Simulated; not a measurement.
## The 1T-NiS2 bilayer (AA) between two gates

How do the bands of the 1T-NiS2 bilayer (AA) follow a displacement field between two gates?

Main program and level: unnamed code; plane-wave DFT, PBE-D3(BJ), built-in PAW.

## Step 1: Set-up

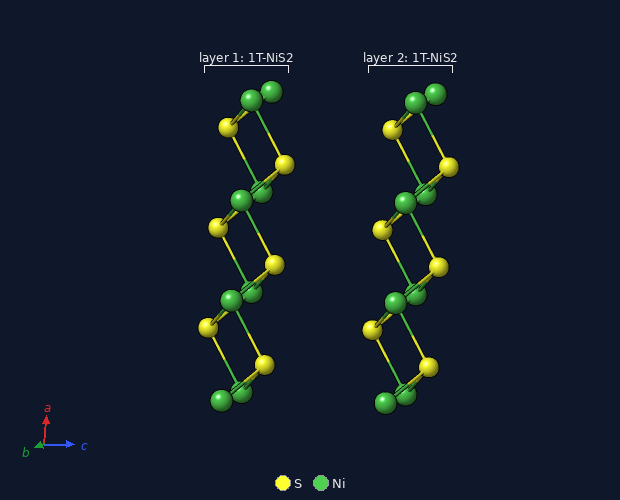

The cell as given, from the side, with the c axis across the page (sulfur yellow, nickel green). 3×1×1 cells are drawn. Some periodic images of atoms are drawn too.

The cell holds 6 atoms: 4 S and 2 Ni. Cell: a = 3.350 Å, b = 3.350 Å, c = 45.175 Å, α = 90.0°, β = 90.0°, γ = 120.0°. Regions: layer 1: 1T-NiS2, 3 atoms (2 S and 1 Ni); layer 2: 1T-NiS2, 3 atoms (2 S and 1 Ni). Vacuum lies along c.

## Step 2: Relaxing the slab

The starting cell is a guess, so the in-plane lattice and the atoms are relaxed first, with the slab cut off from its images along the normal.

File input.yaml:

```yaml
crystal:
  lattice:
    - [3.35, 0.0, 0.0]
    - [-1.675, 2.9011851027, 0.0]
    - [0.0, 0.0, 45.1748254793]
  atoms:
    - { symbol: S, position: [0.6666666667, 0.3333333333, 0.4216950436] }
    - { symbol: Ni, position: [0.0, 0.0, 0.4442453548] }
    - { symbol: S, position: [0.3333333333, 0.6666666667, 0.4667956659] }
    - { symbol: S, position: [0.6666666667, 0.3333333333, 0.5332043341] }
    - { symbol: Ni, position: [0.0, 0.0, 0.5557546452] }
    - { symbol: S, position: [0.3333333333, 0.6666666667, 0.5783049564] }
  periodic: [true, true, false]
kpoints:
  mp_grid: { grid: [12, 12, 1] }
hamiltonian:
  xc: pbe
  dispersion: d3bj
scf:
  occupations: { method: fermi_dirac, width: 0.05 }
  convergence: { dr2_threshold: 1.0e-09 }
relax:
  f_tol: 0.004
  max_steps: 90
  cell: {}
output:
  write_potential: true
  write_density: true
  volumetric_format: npy
```

Command:

```bash
> dft run input.yaml --threads 4 --pin off --max-ram 8192MiB --backend cpu --events-out ev --progress --plain --runs-dir out
```

Numbers of over 12 decimals in the logs are rounded to 6 here.

Log:

```text
Warning: relax.cell: scf.convergence.dr2_threshold = 1e-9 eV is looser than the 2.05796840724e-10 eV advised for a relaxation that steers and ends on the stress (1e-10 eV for each atom of the cell: 6, times the square of relax.cell.stress_2d_tol = 0.05 N/m over 17.1 Å (the atoms' height at the walk's start and 5 Å past either face), 2.928e-2 GPa, over a crystal's default 0.05). What an SCF threshold leaves in a stress goes as its square root, and in the free energy as the threshold itself, and one threshold admits the most on a small cell: [figures from the program's tests cut] Set scf.convergence.dr2_threshold to 2.05796840724e-10 eV or tighter. [rest of the remark cut]
Engine: dft, x86_64-unknown-linux-gnu
Pseudopotentials: kind: paw
Pseudopotential: S, paw, valence charge 6, recommended cutoff 420 eV (normal), S.paw
Pseudopotential: Ni, paw, valence charge 18, recommended cutoff 420 eV (normal), Ni.paw
Functional definition: PBE
  parameter kappa = 0.804
  parameter beta = 0.066725
  exchange = pbe_x(kappa = kappa, mu = beta*pi^2/3)
  correlation = pbe_c(beta = beta)
Crystal: 6 atoms, lattice volume = 439.053 Å³
Basis set: ecut = 420 eV, 8683 PW (Γ), exchange–correlation on 48×48×640 points (8 copies of the dense FFT grid, shifted against one another)
Bands: 36, of which v1, the nominal top of the filled ones, is band 30 counted from 1 (29 counted from 0)
Symmetry: 12 space group operations
Space group: P-3m1 (ITA 164), of the structure as read, at distance tolerance 7.6e-5 Å
k-points: 19 of 144
Non-local potential: S, projectors of the file, l = 0: 2, l = 1: 2, l = 2: 2
Non-local potential: Ni, projectors of the file, l = 0: 3, l = 1: 2, l = 2: 3, l = 3: 1
PAW form: soft (Blöchl's): semilocal exchange-correlation on the pseudo side does not see the compensation charge
PAW one-centre angular grid: S, 110 points (default); XC on 64 Gauss nodes
PAW one-centre angular grid: Ni, 590 points (default); XC on 64 Gauss nodes
Initial density: superposition of atomic densities (neutral atoms: chi_scale 0, normalization atom), corrected by the library's trained network
Initial wavefunctions: pseudopotential atomic-orbital guess
Functional: x = pbe(κ = 0.804, μ = 0.219515), c = pbe(β = 0.066725)
SCF iter   1: F=—  HF=-15290.275864 eV  |F-HF|=—  |Δ(HF+E_count)|=         —  Δρ=3.04e-3  dr2=2.98e-2  ethr=1.77e-3  ⟨swp⟩=18.8  Hψ=5588  notcnv=0
preconditioner: auto → LDOS  [insulator: Δε(μ)=0.274 eV  Ē_g=8.084 eV  σ=0.050 eV  W_gap=0.60  n_scr=28 (ndim 8)  ℏωp=11.8 eV  f_vac=0.763  D(μ)=1.29/eV (n_scr^D=10)  ε∞_Penn≈3.1  β→1.0]
SCF iter   2: F=—  HF=-15290.286288 eV  |F-HF|=—  |Δ(HF+E_count)|=   1.04e-2  Δρ=5.96e-3  dr2=1.21e-1  ethr=4.97e-5  ⟨swp⟩=4.3  Hψ=1992  notcnv=0
SCF iter   3: F=—  HF=-15290.278697 eV  |F-HF|=—  |Δ(HF+E_count)|=   7.59e-3  Δρ=2.63e-3  dr2=2.13e-2  ethr=4.97e-5  ⟨swp⟩=2.9  Hψ=1381  notcnv=0
SCF iter   4: F=—  HF=-15290.276659 eV  |F-HF|=—  |Δ(HF+E_count)|=   2.04e-3  Δρ=3.57e-4  dr2=5.77e-4  ethr=3.56e-5  ⟨swp⟩=2.6  Hψ=1056  notcnv=0
SCF iter   5: F=—  HF=-15290.276657 eV  |F-HF|=—  |Δ(HF+E_count)|=   1.85e-6  Δρ=5.28e-5  dr2=3.38e-5  ethr=9.61e-7  ⟨swp⟩=3.1  Hψ=1522  notcnv=0
SCF iter   6: F=—  HF=-15290.276578 eV  |F-HF|=—  |Δ(HF+E_count)|=   7.94e-5  Δρ=1.03e-5  dr2=4.53e-7  ethr=5.64e-8  ⟨swp⟩=3.2  Hψ=1356  notcnv=0
SCF iter   7: F=—  HF=-15290.276516 eV  |F-HF|=—  |Δ(HF+E_count)|=   6.15e-5  Δρ=4.78e-6  dr2=1.24e-7  ethr=7.54e-10  ⟨swp⟩=3.1  Hψ=1653  notcnv=0
SCF iter   8: F=—  HF=-15290.276516 eV  |F-HF|=—  |Δ(HF+E_count)|=   2.04e-7  Δρ=1.30e-6  dr2=8.45e-9  ethr=2.07e-10  ⟨swp⟩=2.9  Hψ=1349  notcnv=0
SCF iter   9: F=-15290.276516 eV  HF=-15290.276516 eV  |F-HF|=5.37e-9  |Δ(HF+E_count)|=   1.44e-8  Δρ=3.53e-7  dr2=4.91e-10  ethr=1.67e-12  ⟨swp⟩=12.4  Hψ=6022  notcnv=0
SCF 1 converged in 9 iterations: F = -15290.276516 eV  dr2 = 4.91e-10
  greatest PAW one-centre occupation: 1.000 electrons in one spin orbital (limit 2), on the Ni atom at site 4 (counted from 0), in its partial waves of l = 1
relax step   1: F+E_penalty+E_count = -15290.27651649 eV  Δ(F+E_penalty+E_count) = +0.000e0 eV  max|allowed force component| = 1.939e0 eV/Å  Δτ_max = 0.0000 Å  P = +8.992 N/m  Ω = 439.053 Å³  fix = [c, alpha, beta]  reactions: c +0.000 N/m  (9 SCF iters, accepted)
Crystal: 6 atoms, lattice volume = 430.102 Å³
Basis set: ecut = 420 eV, 8515 PW (Γ), exchange–correlation on 48×48×640 points (8 copies of the dense FFT grid, shifted against one another)
Initial density: handed on by an earlier stage of this run
Initial wavefunctions: those handed on with the density
iter 1 solved again at ethr=1.38e-4 eV; its pass at ethr=3.10e-3 eV (dr2=8.29e-2 eV) is discarded
SCF iter   1: F=—  HF=-15290.772342 eV  |F-HF|=—  |Δ(HF+E_count)|=         —  Δρ=1.07e-2  dr2=8.46e-2  ethr=1.38e-4  ⟨swp⟩=2.4  Hψ=4901  notcnv=0
preconditioner: auto → LDOS  [metal: Δε(μ)=0.016 eV  Ē_g=7.833 eV  σ=0.050 eV  W_gap=0.08  n_scr=28 (ndim 8)  ℏωp=11.9 eV  f_vac=0.761  D(μ)=2.19/eV (n_scr^D=12)  β→1.0]
SCF iter   2: F=—  HF=-15290.809088 eV  |F-HF|=—  |Δ(HF+E_count)|=   3.67e-2  Δρ=2.26e-3  dr2=2.71e-2  ethr=1.38e-4  ⟨swp⟩=2.9  Hψ=1245  notcnv=0
SCF iter   3: F=—  HF=-15290.805553 eV  |F-HF|=—  |Δ(HF+E_count)|=   3.54e-3  Δρ=1.35e-3  dr2=1.01e-2  ethr=4.52e-5  ⟨swp⟩=3.2  Hψ=1647  notcnv=0
SCF iter   4: F=—  HF=-15290.804612 eV  |F-HF|=—  |Δ(HF+E_count)|=   9.41e-4  Δρ=2.81e-4  dr2=7.85e-4  ethr=1.68e-5  ⟨swp⟩=2.8  Hψ=1120  notcnv=0
SCF iter   5: F=—  HF=-15290.804468 eV  |F-HF|=—  |Δ(HF+E_count)|=   1.44e-4  Δρ=9.85e-5  dr2=4.50e-5  ethr=1.31e-6  ⟨swp⟩=2.0  Hψ=1111  notcnv=0
SCF iter   6: F=—  HF=-15290.804360 eV  |F-HF|=—  |Δ(HF+E_count)|=   1.08e-4  Δρ=2.12e-5  dr2=3.72e-6  ethr=7.49e-8  ⟨swp⟩=3.1  Hψ=1631  notcnv=0
SCF iter   7: F=—  HF=-15290.804300 eV  |F-HF|=—  |Δ(HF+E_count)|=   5.94e-5  Δρ=1.07e-5  dr2=4.66e-7  ethr=6.20e-9  ⟨swp⟩=2.4  Hψ=1198  notcnv=0
SCF iter   8: F=—  HF=-15290.804301 eV  |F-HF|=—  |Δ(HF+E_count)|=   4.17e-7  Δρ=2.34e-6  dr2=2.55e-8  ethr=7.76e-10  ⟨swp⟩=2.7  Hψ=1391  notcnv=0
SCF iter   9: F=—  HF=-15290.804301 eV  |F-HF|=—  |Δ(HF+E_count)|=   7.51e-8  Δρ=3.81e-7  dr2=1.06e-9  ethr=4.24e-11  ⟨swp⟩=3.5  Hψ=1592  notcnv=0
SCF iter  10: F=-15290.804301 eV  HF=-15290.804301 eV  |F-HF|=5.46e-10  |Δ(HF+E_count)|=   3.39e-9  Δρ=1.71e-7  dr2=2.18e-10  ethr=1.67e-12  ⟨swp⟩=11.1  Hψ=5540  notcnv=0
SCF 2 converged in 10 iterations: F = -15290.804301 eV  dr2 = 2.18e-10
[...]
SCF iter   7: F=—  HF=-15290.909338 eV  |F-HF|=—  |Δ(HF+E_count)|=   9.35e-5  Δρ=1.72e-5  dr2=2.16e-6  ethr=9.11e-8  ⟨swp⟩=2.4  Hψ=1123  notcnv=0
SCF iter   8: F=—  HF=-15290.909281 eV  |F-HF|=—  |Δ(HF+E_count)|=   5.69e-5  Δρ=3.99e-6  dr2=8.27e-8  ethr=3.60e-9  ⟨swp⟩=3.3  Hψ=1583  notcnv=0
SCF iter   9: F=—  HF=-15290.909281 eV  |F-HF|=—  |Δ(HF+E_count)|=   7.37e-8  Δρ=2.36e-6  dr2=1.74e-8  ethr=1.38e-10  ⟨swp⟩=3.2  Hψ=1531  notcnv=0
SCF iter  10: F=—  HF=-15290.909281 eV  |F-HF|=—  |Δ(HF+E_count)|=   1.53e-8  Δρ=5.38e-7  dr2=1.28e-9  ethr=2.90e-11  ⟨swp⟩=2.5  Hψ=1177  notcnv=0
SCF iter  11: F=-15290.909281 eV  HF=-15290.909281 eV  |F-HF|=5.24e-9  |Δ(HF+E_count)|=   2.36e-8  Δρ=2.98e-7  dr2=2.77e-10  ethr=1.67e-12  ⟨swp⟩=11.0  Hψ=5385  notcnv=0
SCF 3 converged in 11 iterations: F = -15290.909281 eV  dr2 = 2.77e-10
relax step   3: F+E_penalty+E_count = -15290.90928078 eV  Δ(F+E_penalty+E_count) = -1.050e-1 eV  max|allowed force component| = 9.967e-2 eV/Å  Δτ_max = 0.1957 Å  P = +1.223 N/m  Ω = 431.073 Å³  energy of the carried Pulay correction = +2.983e-4 eV  fix = [c, alpha, beta]  reactions: c +0.000 N/m  (11 SCF iters, accepted)
[...]
relax step   4: F+E_penalty+E_count = -15290.91450081 eV  Δ(F+E_penalty+E_count) = -5.220e-3 eV  max|allowed force component| = 7.309e-2 eV/Å  Δτ_max = 0.0604 Å  P = +0.199 N/m  Ω = 435.539 Å³  energy of the carried Pulay correction = +1.307e-4 eV  fix = [c, alpha, beta]  reactions: c +0.000 N/m  (10 SCF iters, accepted)
[...]
relax step   5: F+E_penalty+E_count = -15290.91604955 eV  Δ(F+E_penalty+E_count) = -1.549e-3 eV  max|allowed force component| = 1.020e-2 eV/Å  Δτ_max = 0.0203 Å  P = +0.025 N/m  Ω = 436.499 Å³  energy of the carried Pulay correction = +9.490e-5 eV  fix = [c, alpha, beta]  reactions: c +0.000 N/m  (8 SCF iters, accepted)
[...]
relax step   6: F+E_penalty+E_count = -15290.91606922 eV  Δ(F+E_penalty+E_count) = -1.967e-5 eV  max|allowed force component| = 7.088e-4 eV/Å  Δτ_max = 0.0028 Å  P = -0.002 N/m  Ω = 436.624 Å³  energy of the carried Pulay correction = +9.024e-5 eV  fix = [c, alpha, beta]  reactions: c -0.000 N/m  (6 SCF iters, accepted)
Initial wavefunctions: pseudopotential atomic-orbital guess (no wavefunctions were taken with the density)
iter 1 solved again at ethr=3.79e-7 eV; its pass at ethr=3.10e-3 eV (dr2=2.27e-4 eV) is discarded
SCF iter   1: F=—  HF=-15290.916149 eV  |F-HF|=—  |Δ(HF+E_count)|=         —  Δρ=2.38e-6  dr2=7.64e-9  ethr=3.79e-7  ⟨swp⟩=5.3  Hψ=8135  notcnv=0
eigensolver tolerance schedule: the retry pair's looser diagonalisation over-reported the residual by 29771.98 of it (diagonalisation noise at an unbounded share of the residual, at the tolerance the schedule requests for it); recorded, not acted on — ethr = c·dr2/N_el stays at c = 1.0e-1
preconditioner: auto → LDOS  [metal: Δε(μ)=0.011 eV  Ē_g=7.754 eV  σ=0.050 eV  W_gap=0.06  n_scr=28 (ndim 8)  ℏωp=11.8 eV  f_vac=0.769  D(μ)=2.29/eV (n_scr^D=14)  β→1.0]
SCF iter   2: F=—  HF=-15290.915995 eV  |F-HF|=—  |Δ(HF+E_count)|=   1.54e-4  Δρ=1.05e-5  dr2=3.02e-7  ethr=1.27e-11  ⟨swp⟩=6.2  Hψ=3086  notcnv=0
SCF iter   3: F=—  HF=-15290.915994 eV  |F-HF|=—  |Δ(HF+E_count)|=   1.64e-7  Δρ=3.81e-6  dr2=4.47e-8  ethr=1.27e-11  ⟨swp⟩=2.4  Hψ=1324  notcnv=0
SCF iter   4: F=—  HF=-15290.915994 eV  |F-HF|=—  |Δ(HF+E_count)|=   1.28e-7  Δρ=1.03e-6  dr2=5.63e-9  ethr=1.27e-11  ⟨swp⟩=3.3  Hψ=1441  notcnv=0
SCF iter   5: F=-15290.915995 eV  HF=-15290.915994 eV  |F-HF|=1.30e-8  |Δ(HF+E_count)|=   3.30e-9  Δρ=1.12e-7  dr2=2.11e-10  ethr=1.67e-12  ⟨swp⟩=14.6  Hψ=6380  notcnv=0
SCF 7 converged in 5 iterations: F = -15290.915995 eV  dr2 = 2.11e-10
relax step   7: F+E_penalty+E_count = -15290.91599450 eV  Δ(F+E_penalty+E_count) = +7.472e-5 eV  max|allowed force component| = 7.072e-4 eV/Å  Δτ_max = 0.0000 Å  P = -0.007 N/m  Ω = 436.624 Å³  fix = [c, alpha, beta]  reactions: c -0.000 N/m  stress off target by 6.91e-3 N/m on what of the cell is left free  SCF on the basis re-selected at this cell (its energy is not comparable with the rows above)  (5 SCF iters)
basis re-selected at this cell: Δ(F+E_penalty+E_count) = +7.472e-5 eV, ΔP = -0.005 N/m vs the last step (what re-selecting the basis moved, of the pressure what is left beyond the Pulay correction that the steps carried, after the strain that the cell walked since its last selection, with what the two solves' SCF thresholds leave and, on support functions, any second-order correction that the steps lacked; it is no m [...]
WARN: The output density's exchange-correlation potential varies sharply where the density is thin. Do not read a vacuum level from v_tot or v_xc, or from such a field of the output density. On a cell that repeats whose density bears no net charge and no dipole along the vacuum's axis use v_es (v_loc + v_h of the components); under efield.dipole_correction with no amplitude use v_es + v_field, which holds any externa [...]
SCF converged after 5 iterations
Free energy (F): -15290.915995 eV
Harris-Foulkes:  -15290.915994 eV  (|F-HF|=1.30e-8)
Internal energy: -15290.897780 eV  (E = F + TS)
E sigma→0 (E₀):  -15290.906887 eV
Entropy (-TS):   -0.018215 eV (-3.036 meV/atom)
Fermi energy:    -5.471180 eV
--- Per-component energies (eV) ---
  E_band       = -1751.537332
  E_kinetic    = 989.691531
  E_local      = -297703.667634  (includes V_loc(G=0)·N_el)
  E_nonlocal   = 1377.064850
  E_hartree    = 147605.066282
  E_xc         = -558.341396
  E_vxc        = -569.070446  (∫ρ·V_xc dr)
  E_paw        = -5652.610566  (= ΣΔE_a)
  E_vpaw       = -1055.692943  (= ΣTr[D̂ρ^β])
  E_aug_tail   = 0.001000  (compensation charges beyond the density's cutoff)
  E_ewald      = 138653.793907
  E_disp       = -1.895754  (pairwise vdW)
  E_smearing   = -0.018215  (= −TS)
  E_closure    = 0.000000  (closes the sum)
  Σ components = -15290.915995   (vs F -15290.915995, Δ=0.00e0)
--- Forces (eV/Å), atoms counted from 1 ---
  atom   1  S      0.00000000    -0.00000000    -0.00030846
  atom   2  Ni     0.00000000    -0.00000000     0.00070725
  atom   3  S      0.00000000     0.00000000    -0.00062337
  atom   4  S     -0.00000000    -0.00000000     0.00062337
  atom   5  Ni     0.00000000     0.00000000    -0.00070725
  atom   6  S      0.00000000     0.00000000     0.00030846
  max |Σ_I F_I| component: 6.94e-18 eV/Å
--- 2D stress c σ (N/m, compression-positive) ---
       -0.006907       0.000000       0.000000
        0.000000      -0.006907       0.000000
        0.000000       0.000000      -0.000000
  P = ½ c Tr σ = -0.0069 N/m
--- Band table (eV; the first three rows and the last of 19) ---
  k-point 0: bands = [... 26 lower, -6.2219, -5.8784, -5.8784, -4.9309, -4.2544, -4.2544, -3.8651, -3.8651, ... 2 higher]
  k-point 1: bands = [... 26 lower, -6.3046, -6.1674, -5.9369, -4.9438, -4.4620, -4.3315, -4.1933, -3.8944, ... 2 higher]
  k-point 2: bands = [... 26 lower, -6.5513, -6.3907, -6.1562, -5.7280, -4.9091, -4.4704, -4.3185, -3.9367, ... 2 higher]
  k-point 18: bands = [... 26 lower, -7.4278, -7.4278, -7.1596, -7.1596, -5.4232, -5.4232, -4.2264, -4.2264, ... 2 higher]
  the weakly bound empty levels are not read free of the cell's end (no_gap_told)
--- Relaxed structure (6 steps of the walk, 6 accepted, 1 SCFs on fresh bases) ---
  F+E_penalty+E_count = -15290.91599450 eV   max|allowed force component| = 7.072e-4 eV/Å   (the final SCF, on the basis selected at the relaxed cell)
  cell:  # Å, volume = 436.6238 Å³
    - [3.340721, 0, 0]
    - [-1.670360, 2.893149, 0]
    - [0, 0, 45.1748254793]
  atoms:
    - { symbol: S, position: [0.666667, 0.333333, 0.424324] }
    - { symbol: Ni, position: [0, 0, 0.450554] }
    - { symbol: S, position: [0.333333, 0.666667, 0.475899] }
    - { symbol: S, position: [0.666667, 0.333333, 0.524101] }
    - { symbol: Ni, position: [0, 0, 0.549446] }
    - { symbol: S, position: [0.333333, 0.666667, 0.575676] }
```

Wall time 1.7 min (4 threads of Intel Xeon at 2.50GHz (Skylake/Cascade Lake), shared host); peak memory 1 GiB.

This run has no spin polarisation, although Ni can carry a moment.

Step by step:

```csv
step,energy less that of the first step (eV),largest force component (eV/Å),volume (Å³)
1,0.0000,1.9392,439.05
2,-0.5278,0.6221,430.10
3,-0.6328,0.0997,431.07
4,-0.6380,0.0731,435.54
5,-0.6395,0.0102,436.50
6,-0.6396,0.0007,436.62
7*,-0.6395,0.0007,436.62
```

Relaxation steps marked * repeat the geometry before them on a plane-wave basis chosen anew for their cell, so energy and pressure can jump there.

Forces are held to the 12 operations that the run works with; a distortion that breaks them can't arise in this run.

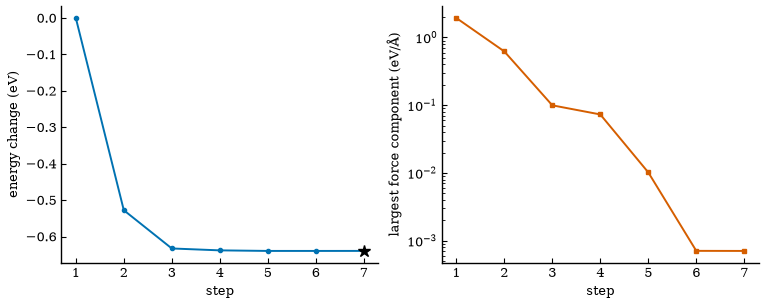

Energy and largest force along the relaxation. Stars mark steps on a basis chosen anew.

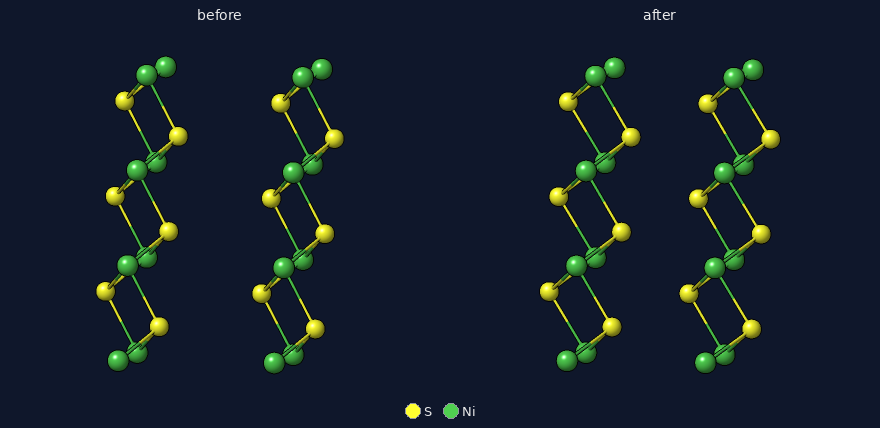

The structure before and after the relaxation, drawn at the same scale.

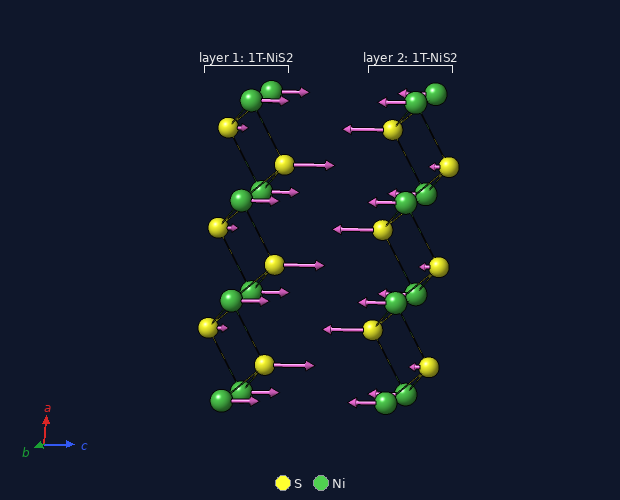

Displacements in the relaxation, exaggerated, measured against the changing cell; the longest in the cell stands for 0.41 Å. 3×1×1 cells are drawn. Some periodic images of atoms are drawn too.

```csv
cell as run,before,after,change
a (Å),3.350,3.341,-0.3 %
b (Å),3.350,3.341,-0.3 %
```

The atoms that moved most (Å, along periodic axes as changes of fractional coordinates times the final cell, across vacuum about the mean position):

```csv
atom,dx,dy,dz,length
S3,0.000,0.000,0.411,0.411
S4,0.000,0.000,-0.411,0.411
Ni5,0.000,0.000,-0.285,0.285
Ni2,0.000,0.000,0.285,0.285
S1,0.000,0.000,0.119,0.119
S6,0.000,0.000,-0.119,0.119
```

The relaxed structure:

```xyz
6
Lattice="3.3407 0.0000 0.0000 -1.6704 2.8931 0.0000 0.0000 0.0000 45.1748" Properties=species:S:1:pos:R:3
S     1.6704    0.9644   19.1688
Ni    0.0000    0.0000   20.3537
S     0.0000    1.9288   21.4987
S     1.6704    0.9644   23.6762
Ni    0.0000    0.0000   24.8211
S     0.0000    1.9288   26.0060
```

This step gave:

```
energy at zero smearing : -15290.9069 eV
```

The lattice constant a goes from 3.350 to 3.341 Å.

[end of part 1 of 3]

[Logs are printed without paths, hosts, clocks, repeated set-up lines and the standing remarks that a program may print on its own settings, such as how far it seeks lower states.]

[Hosts, paths, dates, database ids (printed as entryN), source tags and the programs' standing remarks are cut or masked in the printed files.]

[Maps of the electrostatic potential energy from the program leave out the sawtooth potential of an applied field or a dipole correction, so their vacuum need not be flat; planar profiles and work functions include it.]
